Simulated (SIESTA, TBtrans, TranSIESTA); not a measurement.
**Green-function transport: 3 layers of Al in Ag(111), on the host's in-plane sites**

Aim: how much does the transmission of 3 layers of Al in Ag(111), on the host's in-plane sites hang on the level of theory, and what does each level cost? The current runs along the third cell vector; the first and last atoms are layers of the leads.

Program: SIESTA 5.4.2, TranSIESTA 5.4.2 and TBtrans 5.4.2. Level of theory: PBE, numerical atomic orbitals (DZP), PseudoDojo norm-conserving files converted to PSML; other levels are named step by step, in the first sound run; inputs show where later runs differ. Results are calculated unless marked as measured.

## 1. Starting point

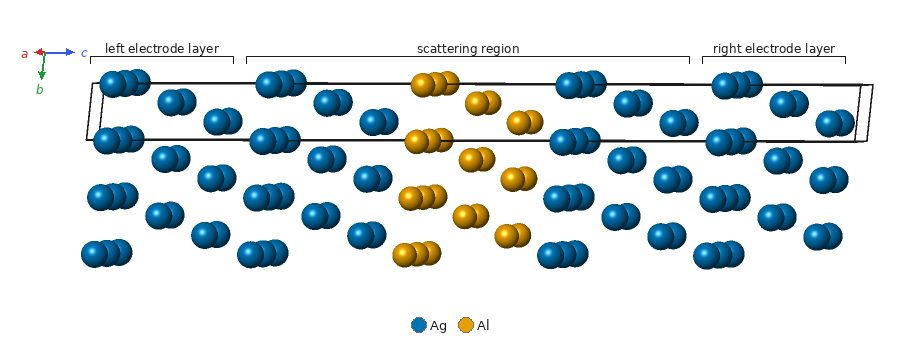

The cell as given, from the side, with the c axis across the page (silver blue, aluminium orange). 2×3×1 cells are drawn. Some periodic images of atoms are drawn too.

The cell holds 15 atoms: 12 Ag and 3 Al. Its edges and angles: a = 2.934 Å, b = 2.934 Å, c = 35.383 Å, α = 90.0°, β = 90.0°, γ = 60.0°. Regions: left electrode layer, 3 atoms (3 Ag); scattering region, 9 atoms (6 Ag and 3 Al); right electrode layer, 3 atoms (3 Ag). The structure's axis is c.

Structure file:

```xyz
15
Lattice="2.9345 0.0000 0.0000 1.4672 2.5413 0.0000 0.0000 0.0000 35.3835" Properties=species:S:1:pos:R:3 pbc="T T T"
Ag    0.0000    0.0000    1.1980
Ag    1.4672    0.8471    3.5940
Ag    2.9345    1.6942    5.9900
Ag    0.0000    0.0000    8.3860
Ag    1.4672    0.8471   10.7820
Ag    2.9345    1.6942   13.1780
Al    0.0000    0.0000   15.4813
Al    1.4672    0.8471   17.6917
Al    2.9345    1.6942   19.9022
Ag    0.0000    0.0000   22.2055
Ag    1.4672    0.8471   24.6015
Ag    2.9345    1.6942   26.9975
Ag    0.0000    0.0000   29.3935
Ag    1.4672    0.8471   31.7895
Ag    2.9345    1.6942   34.1855
```

## 2. Bulk run of the lead

First the electrode alone: a periodic run of one principal layer, saved for the self-energies. Its Fermi level is the reference for all that follows.

Contents of ELEC.fdf:

```
SystemLabel ELEC
NumberOfAtoms 3
NumberOfSpecies 2
%block ChemicalSpeciesLabel
  1 47 Ag
  2 13 Al
%endblock ChemicalSpeciesLabel
LatticeConstant 1.0 Ang
%block LatticeVectors
  2.934493 0.000000 0.000000
  1.467247 2.541346 0.000000
  0.000000 0.000000 7.188011
%endblock LatticeVectors
AtomicCoordinatesFormat Ang
%block AtomicCoordinatesAndAtomicSpecies
  0.000000 0.000000 1.198002 1
  1.467247 0.847115 3.594005 1
  2.934493 1.694230 5.990009 1
%endblock AtomicCoordinatesAndAtomicSpecies
XC.Functional GGA
XC.Authors PBE
PAO.BasisSize DZP
PAO.EnergyShift 0.01 Ry
PAO.SplitNorm 0.15
Mesh.Cutoff 300 Ry
ElectronicTemperature 300 K
Spin non-polarized
MaxSCFIterations 200
SCF.MustConverge true
SCF.DM.Tolerance 0.0001
SCF.H.Tolerance 0.001 eV
SCF.Mixer.Method Pulay
SCF.Mixer.Weight 0.05
SCF.Mixer.History 10
WriteMullikenPop 1
%block kgrid.MonkhorstPack
  10 0 0 0.0
  0 10 0 0.0
  0 0 14 0.0
%endblock kgrid.MonkhorstPack
Diag.ParallelOverK true
TS.HS.Save true
TS.DE.Save true
```

Started as:

```console
$ OMP_NUM_THREADS=1 mpirun -n 4 siesta ELEC.fdf > dzp.lead.out
```

What it wrote:

```text
[set-up: chosen lines alone; mixer, timer, moment and ruler lines and repeats of a warning are left out throughout]
                           *  WELCOME TO SIESTA  *
reinit: Reading from file ELEC.fdf
reinit: System Label: ELEC
Semicore shell(s) with  8 electrons included in the valence for Ag
%block PAO.Basis                 # Define Basis set
# WARNING: This information might be incomplete!
Ag                    5                    # Species label, number of l-shells
 n=4   0   1                         # n, l, Nzeta
   2.481
   1.000
 n=5   0   2                         # n, l, Nzeta
   6.899      5.057
   1.000      1.000
 n=4   1   1                         # n, l, Nzeta
   2.799
   1.000
 n=5   1   1                         # n, l, Nzeta
   6.899
   1.000
 n=4   2   2                         # n, l, Nzeta
   4.369      2.859
   1.000      1.000
Al                    2                    # Species label, number of l-shells
 n=3   0   2                         # n, l, Nzeta
   6.130      4.449
   1.000      1.000
 n=3   1   2 P   1                   # n, l, Nzeta, Polarization, NzetaPol
   7.969      5.883
   1.000      1.000
%endblock PAO.Basis
siesta: System type = bulk
initatomlists: Number of atoms, orbitals, and projectors:      3    57    54
redata: Spin configuration                          = none
redata: Mesh Cutoff                                 =   300.0000 Ry
redata: Max. number of SCF Iter                     =      200
Total number of electrons:    57.000000
siesta: k-grid: Number of k-points = 760
Attempting to read DM from file... Failed...
InitMesh: MESH = 30 x 30 x 80 = 72000
InitMesh: Mesh cutoff (required, used) =   300.000   342.345 Ry
[...]
iscf     Eharris(eV)        E_KS(eV)     FreeEng(eV)     dDmax    Ef(eV) dHmax(eV)
   scf:    1   -12609.992095   -12638.371466   -12638.375308  1.349223 -0.303037 13.182233
   scf:    2   -12645.039118   -12641.787698   -12641.791225  0.179071 -0.604562 11.370322
   scf:    3   -12655.484517   -12651.381116   -12651.382944  0.856052 -1.965038  0.532763
   scf:    4   -12651.155062   -12651.314077   -12651.316139  0.082569 -2.120808  0.960460
   scf:    5   -12651.437263   -12651.393599   -12651.395409  0.107363 -2.164997  0.157018
   scf:    6   -12651.392949   -12651.394383   -12651.396178  0.011278 -2.122913  0.090804
   scf:    7   -12651.394932   -12651.394672   -12651.396470  0.001655 -2.125541  0.065088
   scf:    8   -12651.394975   -12651.394832   -12651.396634  0.001727 -2.126657  0.045880
   scf:    9   -12651.395044   -12651.394978   -12651.396785  0.002716 -2.131169  0.002835
mix: Pulay -- inversion failed, > SVD [rank/size] 3 / 8
   scf:   10   -12651.394978   -12651.394978   -12651.396786  0.000058 -2.131390  0.001565
   scf:   11   -12651.394978   -12651.394978   -12651.396786  0.000017 -2.131394  0.001403
   scf:   12   -12651.394978   -12651.394978   -12651.396786  0.000023 -2.131377  0.001294
   scf:   13   -12651.394978   -12651.394978   -12651.396786  0.000130 -2.131423  0.000028
   scf:   14   -12651.394978   -12651.394978   -12651.396786  0.000000 -2.131423  0.000027
SCF Convergence by DM+H criterion
max |DM_out - DM_in|         :     0.0000003098
max |H_out - H_in|      (eV) :     0.0000267197
SCF cycle converged after 14 iterations
[...]
siesta: E_KS(eV) =           -12651.3950
[...]
Max    0.001372    constrained
[...]
siesta: Final energy (eV):
siesta:  Band Struct. =   -1807.171453
siesta:       Kinetic =    4323.185322
siesta:       Hartree =    2980.725958
siesta:         Edftu =       0.000000
siesta:       Eso     =       0.000000
siesta:    Ext. field =       0.000000
siesta:         Exch. =   -1786.315010
siesta:         Corr. =    -103.403201
siesta:     Bulk bias =       0.000000
siesta:   Exch.-corr. =   -1889.718211
siesta:  Ion-electron =  -10510.199583
siesta:       Ion-ion =   -7555.388464
siesta:       Ekinion =       0.000000
siesta: D3 dispersion =       0.000000
siesta:         Total =  -12651.394978
siesta:         Fermi =      -2.131423
[...]
WARNING: BASIS_ENTHALPY and BASIS_HARRIS_ENTHALPY files are deprecated. They will be removed in future releases.
[...]
Mulliken Atomic Populations:
Atom #   charge [q] valence [e]  Species
     1     0.000044   18.999956  Ag
     2    -0.000089   19.000089  Ag
     3     0.000044   18.999956  Ag
--------------------
 Total    -0.000000
[...]
Job completed
Job completed
```

Wall time 13 s (4 MPI ranks of Arm Neoverse V1, shared host); peak memory 0.68 GiB.

This step gave:

```yaml
free_energy: -12651.3968 eV
fermi_energy: -2.131 eV
orbitals: 57
largest_coupling_past_the_next_principal_layer: 0 eV
```

SIESTA lists orbital radii in bohr. The longest on the lead's atoms, 6.90 bohr, is 3.65 Å, so two such orbitals overlap up to 7.30 Å; the nearest atoms of layers two apart are 9.73 Å apart. The projectors of the pseudopotentials let the Hamiltonian reach a little farther than the overlap.

The open system couples each principal layer to its neighbours alone. The stored Hamiltonian has no element past the next layer.

[end of part 1 of 4]

[Logs are printed without paths, hosts, clocks, repeated set-up lines and the standing remarks that a program may print on its own settings, such as how far it seeks lower states.]

[Hosts, paths, dates, database ids (printed as entryN), source tags and the programs' standing remarks are cut or masked in the printed files.]

[The hand estimate by Mott's formula is printed only where it lies within 25 % of the full integral.]
